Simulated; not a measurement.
## GaSb monolayer: modes against uniaxial strain along a, the zigzag direction, with the width clamped

Wanted: the shifts of the zone-centre modes of GaSb monolayer with strain.

Main program and level: unnamed code; DFT LDA, scalar-relativistic, plane waves, PAW; PAW set soft_1.

## 1. Starting point

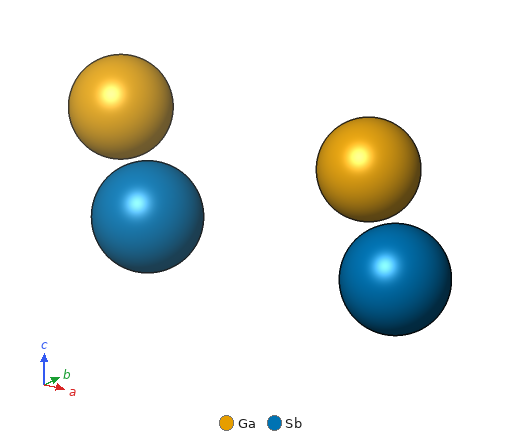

The starting structure, seen slightly off an axis (gallium orange, antimony blue). 2×1×1 cells are drawn.

The cell holds 2 atoms: 1 Ga and 1 Sb. Its edges and angles: a = 4.400 Å, b = 4.400 Å, c = 25.200 Å, α = 90.0°, β = 90.0°, γ = 120.0°. Vacuum lies along c. The height across the vacuum is the one that the program set for its solve, not the one typed.

## 2. Bringing the structure to rest

Harmonic phonons are second derivatives at a point where the forces vanish, and they are wanted at zero stress, so atoms and cell are relaxed first. The program lengthens the typed cell of 20.0 Å along the normal to 25.2 Å, as its cut-off of the electrostatics needs, and moves no atom.

File input.yaml:

```yaml
crystal:
  lattice:
    - [4.4, 0.0, 0.0]
    - [-2.2, 3.81051, 0.0]
    - [0.0, 0.0, 20.0]
  atoms:
    - { symbol: Ga, position: [0.333333, 0.666667, 0.5175] }
    - { symbol: Sb, position: [0.666667, 0.333333, 0.4825] }
  periodic: [true, true, false]
kpoints:
  mp_grid: { grid: [9, 9, 1] }
hamiltonian:
  xc: lda
  pseudopotentials: { kind: paw, paw: { folder: soft_1 }, xc_functional: pbe }
scf:
  occupations: { method: gaussian, width: 0.02 }
output:
  forces: true
  stress: true
  eigenvalues: true
relax:
  adjacent_minimum: "off"
  f_tol: 0.005
  max_steps: 80
  cell: { stress_2d_tol: 0.02 }
```

The run is started by

```
$ dft run input.yaml --threads 4 --pin off --max-ram 16384MiB --backend cpu --events-out ev --progress --plain --runs-dir out
```

Numbers of over 12 decimals in the logs are rounded to 6 here.

Log:

```text
Warning: crystal.periodic: the lattice vector that does not repeat stood 0.000° off the slab's normal, 20.000 Å along it as the deck builds it. The run solves the slab on a vector along the normal, 25.200 Å long, with every atom where it was (on the deck's vector they left 19.30 Å outside them, and the widest stretch free of ions among them is 0.70 Å). A fractional position that the run reports is one of the run's ce [...]
Warning: the atoms were moved onto the symmetric positions of the space group found under crystal.symmetry.tolerance 1.0e-5 (fractional; no operation is sought that the atoms, as they stand in a round, miss by more than twice it, and no atom is moved by as much as it), and the run uses the moved positions. Before a round's move an operation carried an atom to 4.40e-6 Å from where it should land, the largest such dist [...]
crystal.periodic: the lattice vector that does not repeat stood 0.000° off the slab's normal, 20.000 Å along it as the deck builds it. The run solves the slab on a vector along the normal, 25.200 Å long, with every atom where it was (on the deck's vector they left 19.30 Å outside them, and the widest stretch free of ions among them is 0.70 Å). A fractional position that the run reports is one of the run's cell, which [...]
Engine: dft, aarch64-unknown-linux-gnu
Pseudopotentials: kind: paw
Pseudopotential: Ga, paw, valence charge 13, recommended cutoff 420 eV (normal), soft_1/Ga.paw
Pseudopotential: Sb, paw, valence charge 15, recommended cutoff 420 eV (normal), soft_1/Sb.paw
Functional definition: SPW92
  exchange = slater_x
  correlation = pw_c
Crystal: 2 atoms, lattice volume = 422.509 Å³
Basis set: ecut = 420 eV, 8347 PW (Γ)
Bands: 18, of which v1, the nominal top of the filled ones, is band 14 counted from 1 (13 counted from 0)
Symmetry: 6 space group operations
Space group: P3m1 (ITA 156), of the structure as read, at distance tolerance 7.5e-5 Å
k-points: 12 of 81 (time reversal used)
Non-local potential: Ga, projectors of the file, l = 0: 2, l = 1: 2, l = 2: 3, l = 3: 1
Non-local potential: Sb, projectors of the file, l = 0: 2, l = 1: 2, l = 2: 2, l = 3: 1
PAW form: soft (Blöchl's): semilocal exchange-correlation on the pseudo side does not see the compensation charge
PAW frozen core: Ga, regenerated for the run's functional, and the local potential with it (the file was generated under x = pbe(κ = 0.804, μ = 0.219515), c = pbe(β = 0.066725))
PAW frozen core: Sb, regenerated for the run's functional, and the local potential with it (the file was generated under x = pbe(κ = 0.804, μ = 0.219515), c = pbe(β = 0.066725))
PAW one-centre angular grid: Ga, 590 points (default); XC on 64 Gauss nodes
PAW one-centre angular grid: Sb, 590 points (default); XC on 64 Gauss nodes
Initial density: superposition of atomic densities (neutral atoms: chi_scale 0, normalization atom)
Initial wavefunctions: pseudopotential atomic-orbital guess
Functional: x = slater, c = lda
iter 1 solved again at ethr=2.13e-3 eV; its pass at ethr=3.10e-3 eV (dr2=5.95e-1 eV) is discarded
SCF iter   1: F=—  HF=-10042.196468 eV  |F-HF|=—  |Δ(HF+E_count)|=         —  Δρ=9.69e-3  dr2=5.94e-1  ethr=2.13e-3  ⟨swp⟩=1.5  Hψ=1843  notcnv=0
preconditioner: auto → Resta (q_TF=auto, 1.736 Å⁻¹)  ε∞=1.3  [insulator: Δε(μ)=0.608 eV  Ē_g=13.612 eV  σ=0.020 eV  W_gap=1.00  n_scr=42 (ndim 8)  ℏωp=7.7 eV  f_vac=0.784  D(μ)=0.00/eV (n_scr^D=0)  ε∞_Penn≈1.3  vacuum switching on, ρ_ref=1.3e-2 e/Å³]
SCF iter   2: F=—  HF=-10042.060437 eV  |F-HF|=—  |Δ(HF+E_count)|=   1.36e-1  Δρ=4.95e-3  dr2=2.15e-1  ethr=2.12e-3  ⟨swp⟩=5.7  Hψ=498  notcnv=0  defer=1
SCF iter   3: F=—  HF=-10042.048531 eV  |F-HF|=—  |Δ(HF+E_count)|=   1.19e-2  Δρ=3.01e-3  dr2=1.78e-1  ethr=7.68e-4  ⟨swp⟩=5.3  Hψ=627  notcnv=0
SCF iter   4: F=—  HF=-10042.016684 eV  |F-HF|=—  |Δ(HF+E_count)|=   3.18e-2  Δρ=6.97e-4  dr2=1.33e-3  ethr=6.36e-4  ⟨swp⟩=3.9  Hψ=407  notcnv=0
SCF iter   5: F=—  HF=-10042.016462 eV  |F-HF|=—  |Δ(HF+E_count)|=   2.23e-4  Δρ=3.87e-4  dr2=2.63e-4  ethr=4.74e-6  ⟨swp⟩=4.2  Hψ=624  notcnv=0
SCF iter   6: F=—  HF=-10042.016433 eV  |F-HF|=—  |Δ(HF+E_count)|=   2.83e-5  Δρ=5.69e-5  dr2=8.29e-6  ethr=9.38e-7  ⟨swp⟩=2.2  Hψ=338  notcnv=0
SCF iter   7: F=—  HF=-10042.016461 eV  |F-HF|=—  |Δ(HF+E_count)|=   2.75e-5  Δρ=1.22e-5  dr2=6.00e-7  ethr=2.96e-8  ⟨swp⟩=3.0  Hψ=434  notcnv=0
SCF iter   8: F=-10042.016461 eV  HF=-10042.016461 eV  |F-HF|=9.91e-9  |Δ(HF+E_count)|=   1.51e-7  Δρ=3.14e-6  dr2=2.70e-8  ethr=3.57e-10  ⟨swp⟩=11.2  Hψ=1366  notcnv=0
SCF 1 converged in 8 iterations: F = -10042.016461 eV  dr2 = 2.70e-8
  greatest PAW one-centre occupation: 0.996 electrons in one spin orbital (limit 2), on the Sb atom at site 1 (counted from 0), in its partial waves of l = 2
relax step   1: F+E_penalty+E_count = -10042.01646086 eV  Δ(F+E_penalty+E_count) = +0.000e0 eV  max|allowed force component| = 2.850e-1 eV/Å  Δτ_max = 0.0000 Å  P = -1.779 N/m  Ω = 422.509 Å³  fix = [c, alpha, beta]  reactions: c +0.000 N/m  (8 SCF iters, dr2 threshold 1.00e-7 eV, accepted)
Crystal: 2 atoms, lattice volume = 407.250 Å³
Basis set: ecut = 420 eV, 7963 PW (Γ)
Initial density: handed on by an earlier stage of this run
Initial wavefunctions: those handed on with the density
iter 1 solved again at ethr=1.97e-5 eV; its pass at ethr=3.10e-3 eV (dr2=5.51e-3 eV) is discarded
SCF iter   1: F=—  HF=-10042.073090 eV  |F-HF|=—  |Δ(HF+E_count)|=         —  Δρ=1.59e-3  dr2=5.28e-3  ethr=1.97e-5  ⟨swp⟩=4.0  Hψ=1863  notcnv=0
preconditioner: auto → Resta (q_TF=auto, 1.746 Å⁻¹)  ε∞=1.3  [insulator: Δε(μ)=0.618 eV  Ē_g=13.978 eV  σ=0.020 eV  W_gap=1.00  n_scr=32 (ndim 8)  ℏωp=7.8 eV  f_vac=0.800  D(μ)=0.00/eV (n_scr^D=0)  ε∞_Penn≈1.3  vacuum switching on, ρ_ref=1.4e-2 e/Å³]
SCF iter   2: F=—  HF=-10042.072220 eV  |F-HF|=—  |Δ(HF+E_count)|=   8.69e-4  Δρ=7.42e-4  dr2=1.36e-3  ethr=1.89e-5  ⟨swp⟩=3.8  Hψ=378  notcnv=0  defer=1
SCF iter   3: F=—  HF=-10042.072342 eV  |F-HF|=—  |Δ(HF+E_count)|=   1.21e-4  Δρ=3.05e-4  dr2=1.44e-3  ethr=4.87e-6  ⟨swp⟩=4.3  Hψ=532  notcnv=0
SCF iter   4: F=—  HF=-10042.072105 eV  |F-HF|=—  |Δ(HF+E_count)|=   2.36e-4  Δρ=7.18e-5  dr2=4.56e-5  ethr=4.87e-6  ⟨swp⟩=3.9  Hψ=403  notcnv=0
SCF iter   5: F=—  HF=-10042.072131 eV  |F-HF|=—  |Δ(HF+E_count)|=   2.58e-5  Δρ=3.21e-5  dr2=1.94e-6  ethr=1.63e-7  ⟨swp⟩=2.9  Hψ=399  notcnv=0
SCF iter   6: F=—  HF=-10042.072132 eV  |F-HF|=—  |Δ(HF+E_count)|=   6.29e-7  Δρ=7.25e-6  dr2=1.19e-7  ethr=7.14e-10  ⟨swp⟩=8.5  Hψ=1456  notcnv=0
SCF iter   7: F=-10042.072132 eV  HF=-10042.072132 eV  |F-HF|=3.20e-9  |Δ(HF+E_count)|=   2.24e-8  Δρ=2.66e-6  dr2=1.24e-8  ethr=4.26e-10  ⟨swp⟩=5.0  Hψ=835  notcnv=0
SCF 2 converged in 7 iterations: F = -10042.072132 eV  dr2 = 1.24e-8
relax step   2: F+E_penalty+E_count = -10042.07213165 eV  Δ(F+E_penalty+E_count) = -5.567e-2 eV  max|allowed force component| = 1.088e-1 eV/Å  Δτ_max = 0.0608 Å  P = -0.558 N/m  Ω = 407.250 Å³  energy of the carried Pulay correction = +2.266e-4 eV  fix = [c, alpha, beta]  reactions: c +0.000 N/m  (7 SCF iters, dr2 threshold 2.00e-7 eV, accepted)
Crystal: 2 atoms, lattice volume = 398.939 Å³
Basis set: ecut = 420 eV, 7759 PW (Γ)
iter 1 solved again at ethr=8.32e-6 eV; its pass at ethr=3.10e-3 eV (dr2=2.33e-3 eV) is discarded
SCF iter   1: F=—  HF=-10042.083181 eV  |F-HF|=—  |Δ(HF+E_count)|=         —  Δρ=6.85e-4  dr2=2.38e-3  ethr=8.32e-6  ⟨swp⟩=3.8  Hψ=1786  notcnv=0
preconditioner: auto → Resta (q_TF=auto, 1.752 Å⁻¹)  ε∞=1.3  [insulator: Δε(μ)=0.893 eV  Ē_g=14.051 eV  σ=0.020 eV  W_gap=1.00  n_scr=32 (ndim 8)  ℏωp=7.9 eV  f_vac=0.798  D(μ)=0.00/eV (n_scr^D=0)  ε∞_Penn≈1.3  vacuum switching on, ρ_ref=1.4e-2 e/Å³]
SCF iter   2: F=—  HF=-10042.082275 eV  |F-HF|=—  |Δ(HF+E_count)|=   9.06e-4  Δρ=3.08e-4  dr2=3.05e-4  ethr=8.32e-6  ⟨swp⟩=2.1  Hψ=310  notcnv=0
SCF iter   3: F=—  HF=-10042.082188 eV  |F-HF|=—  |Δ(HF+E_count)|=   8.72e-5  Δρ=8.29e-5  dr2=9.67e-5  ethr=1.09e-6  ⟨swp⟩=3.2  Hψ=423  notcnv=0
SCF iter   4: F=—  HF=-10042.082203 eV  |F-HF|=—  |Δ(HF+E_count)|=   1.51e-5  Δρ=3.96e-5  dr2=1.55e-5  ethr=3.45e-7  ⟨swp⟩=3.0  Hψ=347  notcnv=0
SCF iter   5: F=—  HF=-10042.082201 eV  |F-HF|=—  |Δ(HF+E_count)|=   1.90e-6  Δρ=1.23e-5  dr2=5.94e-7  ethr=5.52e-8  ⟨swp⟩=3.2  Hψ=375  notcnv=0
SCF iter   6: F=-10042.082201 eV  HF=-10042.082201 eV  |F-HF|=4.89e-9  |Δ(HF+E_count)|=   5.24e-8  Δρ=4.36e-6  dr2=7.25e-8  ethr=7.14e-10  ⟨swp⟩=10.6  Hψ=1322  notcnv=0
SCF 3 converged in 6 iterations: F = -10042.082201 eV  dr2 = 7.25e-8
relax step   3: F+E_penalty+E_count = -10042.08220136 eV  Δ(F+E_penalty+E_count) = -1.007e-2 eV  max|allowed force component| = 5.985e-2 eV/Å  Δτ_max = 0.0232 Å  P = -0.021 N/m  Ω = 398.939 Å³  energy of the carried Pulay correction = +3.536e-4 eV  fix = [c, alpha, beta]  reactions: c -0.000 N/m  (6 SCF iters, dr2 threshold 2.00e-7 eV, accepted)
[...]
relax step   4: F+E_penalty+E_count = -10042.08308632 eV  Δ(F+E_penalty+E_count) = -8.850e-4 eV  max|allowed force component| = 5.408e-3 eV/Å  Δτ_max = 0.0149 Å  P = -0.005 N/m  Ω = 397.639 Å³  energy of the carried Pulay correction = +3.736e-4 eV  fix = [c, alpha, beta]  reactions: c -0.000 N/m  (5 SCF iters, dr2 threshold 2.00e-7 eV, accepted)
[...]
relax step   5: F+E_penalty+E_count = -10042.08308920 eV  Δ(F+E_penalty+E_count) = -2.883e-6 eV  max|allowed force component| = 2.594e-3 eV/Å  Δτ_max = 0.0016 Å  P = -0.000 N/m  Ω = 397.708 Å³  energy of the carried Pulay correction = +3.726e-4 eV  fix = [c, alpha, beta]  reactions: c -0.000 N/m  (6 SCF iters, dr2 threshold 1.83e-9 eV, accepted)
Initial wavefunctions: pseudopotential atomic-orbital guess (no wavefunctions were taken with the density)
iter 1 solved again at ethr=5.86e-7 eV; its pass at ethr=3.10e-3 eV (dr2=1.64e-4 eV) is discarded
SCF iter   1: F=—  HF=-10042.082786 eV  |F-HF|=—  |Δ(HF+E_count)|=         —  Δρ=2.21e-5  dr2=6.87e-7  ethr=5.86e-7  ⟨swp⟩=5.3  Hψ=2420  notcnv=0
preconditioner: auto → Resta (q_TF=auto, 1.753 Å⁻¹)  ε∞=1.3  [insulator: Δε(μ)=1.016 eV  Ē_g=13.998 eV  σ=0.020 eV  W_gap=1.00  n_scr=32 (ndim 8)  ℏωp=7.9 eV  f_vac=0.798  D(μ)=0.00/eV (n_scr^D=0)  ε∞_Penn≈1.3  vacuum switching on, ρ_ref=1.4e-2 e/Å³]
SCF iter   2: F=—  HF=-10042.082737 eV  |F-HF|=—  |Δ(HF+E_count)|=   4.89e-5  Δρ=1.48e-5  dr2=3.99e-7  ethr=2.45e-9  ⟨swp⟩=3.6  Hψ=521  notcnv=0
SCF iter   3: F=—  HF=-10042.082737 eV  |F-HF|=—  |Δ(HF+E_count)|=   2.33e-8  Δρ=3.99e-6  dr2=3.02e-7  ethr=1.42e-9  ⟨swp⟩=3.0  Hψ=461  notcnv=0
SCF iter   4: F=—  HF=-10042.082737 eV  |F-HF|=—  |Δ(HF+E_count)|=   6.10e-8  Δρ=1.57e-6  dr2=6.53e-8  ethr=1.08e-9  ⟨swp⟩=3.2  Hψ=386  notcnv=0
SCF iter   5: F=—  HF=-10042.082737 eV  |F-HF|=—  |Δ(HF+E_count)|=   1.31e-8  Δρ=4.28e-7  dr2=3.48e-10  ethr=2.33e-10  ⟨swp⟩=3.2  Hψ=333  notcnv=0
SCF iter   6: F=—  HF=-10042.082737 eV  |F-HF|=—  |Δ(HF+E_count)|=  1.64e-10  Δρ=1.47e-7  dr2=3.98e-11  ethr=1.24e-12  ⟨swp⟩=3.2  Hψ=431  notcnv=0
SCF iter   7: F=-10042.082737 eV  HF=-10042.082737 eV  |F-HF|=1.46e-11  |Δ(HF+E_count)|=  2.18e-11  Δρ=3.70e-8  dr2=2.30e-12  ethr=1.00e-12  ⟨swp⟩=9.5  Hψ=1500  notcnv=0
SCF 6 converged in 7 iterations: F = -10042.082737 eV  dr2 = 2.30e-12
relax step   6: F+E_penalty+E_count = -10042.08273675 eV  Δ(F+E_penalty+E_count) = +3.525e-4 eV  max|allowed force component| = 2.568e-3 eV/Å  Δτ_max = 0.0000 Å  P = -0.001 N/m  Ω = 397.708 Å³  fix = [c, alpha, beta]  reactions: c -0.000 N/m  stress off target by 1.30e-3 N/m on what of the cell is left free  SCF on the basis re-selected at this cell (its energy is not comparable with the rows above)  (7 SCF iters)
basis re-selected at this cell: Δ(F+E_penalty+E_count) = +3.525e-4 eV, ΔP = -0.001 N/m vs the last step (what re-selecting the basis moved, of the pressure what is left beyond the Pulay correction that the steps carried, after the strain that the cell walked since its last selection, with what the two solves' SCF thresholds leave and, on support functions, any second-order correction that the steps lacked; it is no m [...]
SCF converged after 7 iterations
Free energy (F): -10042.082737 eV
Harris-Foulkes:  -10042.082737 eV  (|F-HF|=1.46e-11)
Internal energy: -10042.082737 eV  (E = F + TS)
E sigma→0 (E₀):  -10042.082737 eV
Fermi energy:    -4.655932 eV
--- Per-component energies (eV) ---
  E_band       = -603.350737
  E_kinetic    = 276.106212
  E_local      = -28381.323422  (includes V_loc(G=0)·N_el)
  E_nonlocal   = 301.200434
  E_hartree    = 14056.384428
  E_xc         = -160.488480
  E_vxc        = -146.147747  (∫ρ·V_xc dr)
  E_paw        = -6308.698762  (= ΣΔE_a)
  E_vpaw       = -765.954962  (= ΣTr[D̂ρ^β])
  E_aug_tail   = -0.000082  (compensation charges beyond the density's cutoff)
  E_ewald      = 10172.449643
  E_core_change = 2.287292  (= ΣΔE_core)
  E_smearing   = -0.000000  (= −TS)
  E_closure    = -0.000000  (closes the sum)
  Σ components = -10042.082737   (vs F -10042.082737, Δ=0.00e0)
--- Forces (eV/Å), atoms counted from 1 ---
  atom   1  Ga    -0.00000000     0.00000000     0.00252642
  atom   2  Sb     0.00000000     0.00000000    -0.00260874
  max |Σ_I F_I| component: 8.23e-5 eV/Å
--- 2D stress c σ (N/m, compression-positive) ---
       -0.001304      -0.000000      -0.000000
       -0.000000      -0.001304      -0.000000
       -0.000000      -0.000000      -0.000000
  P = ½ c Tr σ = -0.0013 N/m
--- Band table (eV; the first three rows and the last of 12) ---
  k-point 0: bands = [... 10 lower, -15.4295, -7.6988, -5.1640, -5.1640, -4.1481, -2.1134, -0.8444, -0.8444]
  k-point 1: bands = [... 10 lower, -15.3127, -7.7939, -6.2654, -5.4093, -3.1082, -2.0415 (-2.0415°), -0.9429, -0.3849]
  k-point 2: bands = [... 10 lower, -14.9723, -8.6977, -6.6810, -5.9020, -2.8811, -2.0286, -0.3621, 0.2606]
  k-point 11: bands = [... 10 lower, -13.5192, -11.2677, -8.2097, -5.1724, -3.8655, -0.4203, 0.9778, 1.4927]
  ° read free of the cell's end (the report's vacuum.weakly_bound_levels)
--- Relaxed structure (5 steps of the walk, 5 accepted, 1 SCFs on fresh bases) ---
  F+E_penalty+E_count = -10042.08273675 eV   max|allowed force component| = 2.568e-3 eV/Å   (the final SCF, on the basis selected at the relaxed cell)
  cell:  # Å, volume = 397.7083 Å³
    - [4.268907, 0, 0]
    - [-2.134454, 3.696982, 0]
    - [0, 0, 25.2]
  atoms:
    - { symbol: Ga, position: [0.333333, 0.666667, 0.409750] }
    - { symbol: Sb, position: [0.666667, 0.333333, 0.383901] }
```

Run time: 19 s. Hardware: 4 threads of Arm Neoverse V1, shared host; peak memory 0.63 GiB; 71 s of CPU time.

Step by step:

| step | energy less that of the first step (eV) | largest force component (eV/Å) | volume (Å³) |
| --- | --- | --- | --- |
| 1 | 0.0000 | 0.2850 | 422.51 |
| 2 | -0.0557 | 0.1088 | 407.25 |
| 3 | -0.0657 | 0.0598 | 398.94 |
| 4 | -0.0666 | 0.0054 | 397.64 |
| 5 | -0.0666 | 0.0026 | 397.71 |
| 6* | -0.0663 | 0.0026 | 397.71 |

Relaxation steps marked * repeat the geometry before them on a plane-wave basis chosen anew for their cell, so energy and pressure can jump there.

Forces are held to the 6 operations that the run works with; a distortion that breaks them can't arise in this run.

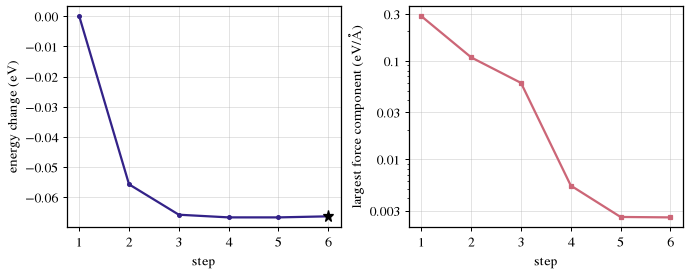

Energy and largest force along the relaxation. Stars mark steps on a basis chosen anew.

| cell as run | before | after | change |
| --- | --- | --- | --- |
| a (Å) | 4.400 | 4.269 | -3.0 % |
| b (Å) | 4.400 | 4.269 | -3.0 % |

The atoms that moved most (Å, along periodic axes as changes of fractional coordinates times the final cell, across vacuum about the mean position):

| atom | dx | dy | dz | length |
| --- | --- | --- | --- | --- |
| Ga1 | 0.000 | 0.000 | -0.024 | 0.024 |
| Sb2 | 0.000 | 0.000 | 0.024 | 0.024 |

Final coordinates:

```cif
data_structure
_symmetry_space_group_name_H-M 'P 1'
_symmetry_Int_Tables_number 1
_cell_length_a 4.2689
_cell_length_b 4.2689
_cell_length_c 25.2000
_cell_angle_alpha 90.000
_cell_angle_beta 90.000
_cell_angle_gamma 120.000
_cell_volume 397.71
loop_
_atom_site_label
_atom_site_type_symbol
_atom_site_fract_x
_atom_site_fract_y
_atom_site_fract_z
_atom_site_occupancy
Ga1 Ga 0.33333 0.66667 0.40975 1
Sb2 Sb 0.66667 0.33333 0.38390 1
```

This step gave:

```
gap on the k-mesh : 1.016 eV
area per atom     : 7.891 Å²
```

The relaxation ends with a largest force component of 0.0026 eV/Å.

## 3. Tight relaxation

Phonons need small forces and stress, so the relaxation is finished with tight tolerances on 9×9×1 k points.

File input.yaml:

```yaml
crystal:
  lattice:
    - [4.2689073583, 0.0, 0.0]
    - [-2.1344536791, 3.6969822187, 0.0]
    - [0.0, 0.0, 25.2]
  atoms:
    - { symbol: Ga, position: [0.3333333333, 0.6666666667, 0.4097496447] }
    - { symbol: Sb, position: [0.6666666667, 0.3333333333, 0.383901149] }
  periodic: [true, true, false]
kpoints:
  mp_grid: { grid: [9, 9, 1] }
hamiltonian:
  xc: lda
  pseudopotentials: { kind: paw, paw: { folder: soft_1 }, xc_functional: pbe }
scf:
  occupations: { method: fixed }
output:
  forces: true
  stress: true
  eigenvalues: true
  write_density: true
  write_potential: true
  elf: true
  volumetric_format: npy
relax:
  adjacent_minimum: "off"
  f_tol: 0.001
  max_steps: 60
  cell: { stress_2d_tol: 0.002 }
```

Log:

```text
[...]
Crystal: 2 atoms, lattice volume = 397.708 Å³
Basis set: ecut = 420 eV, 7759 PW (Γ)
Bands: 18, of which v1, the nominal top of the filled ones, is band 14 counted from 1 (13 counted from 0)
Symmetry: 6 space group operations
[...]
k-points: 12 of 81 (time reversal used)
[...]
° read free of the cell's end (the report's vacuum.weakly_bound_levels)
--- Relaxed structure (2 steps of the walk, 2 accepted, 1 SCFs on fresh bases) ---
[...]
cell:  # Å, volume = 397.6519 Å³
    - [4.268605, -2.8865453014983354e-11, 0]
    - [-2.134302, 3.696720, 0]
    - [0, 0, 25.2]
  atoms:
    - { symbol: Ga, position: [0.333333, 0.666667, 0.409777] }
    - { symbol: Sb, position: [0.666667, 0.333333, 0.383873] }
[key lines of the parts left out:]
SCF converged after 10 iterations
Free energy (F): -10042.082739 eV
Fermi energy:    -5.160561 eV
P = ½ c Tr σ = -0.0011 N/m
```

The job ended after 11 s (4 threads; peak memory 0.61 GiB; 41 s of CPU time).

Little changed from the start: no atom moved by 0.005 Å and no cell edge by 0.1 %.

Numbers from this step:

| Property | Result |
| --- | --- |
| gap on the k-mesh | 1.017 eV |
| area per atom | 7.89 Å² |

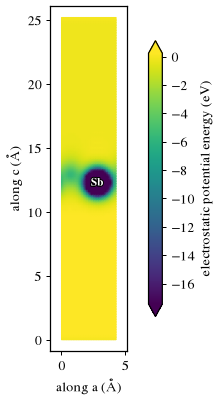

Electrostatic potential energy in the ac plane at fractional y = 0.333, with atoms of Sb within 0.2 Å of it. With pseudopotentials it is smooth inside the atoms' cores, unlike the true potential.

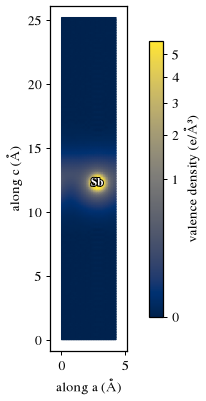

Valence density in the ac plane at fractional y = 0.333, with atoms of Sb within 0.2 Å of it. It is the smooth field of the valence electrons, not physical close to the nuclei. The colour scale is stretched toward low values.

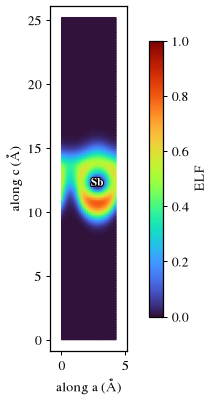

ELF in the ac plane at fractional y = 0.333, with atoms of Sb within 0.2 Å of it. It is the smooth field of the valence electrons, not physical close to the nuclei.

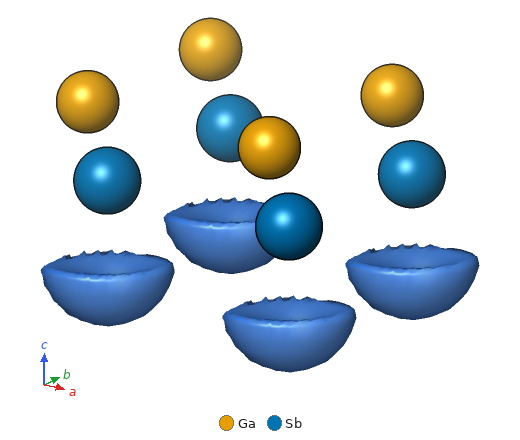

Surface of ELF = 0.72. 2×2×1 cells are drawn.

The largest force component left is 0.69 meV/Å, within the tolerances set.

[end of part 1 of 2]

[Logs are printed without paths, hosts, clocks, repeated set-up lines and the standing remarks that a program may print on its own settings, such as how far it seeks lower states.]

[Hosts, paths, dates, database ids (printed as entryN), source tags and the programs' standing remarks are cut or masked in the printed files.]
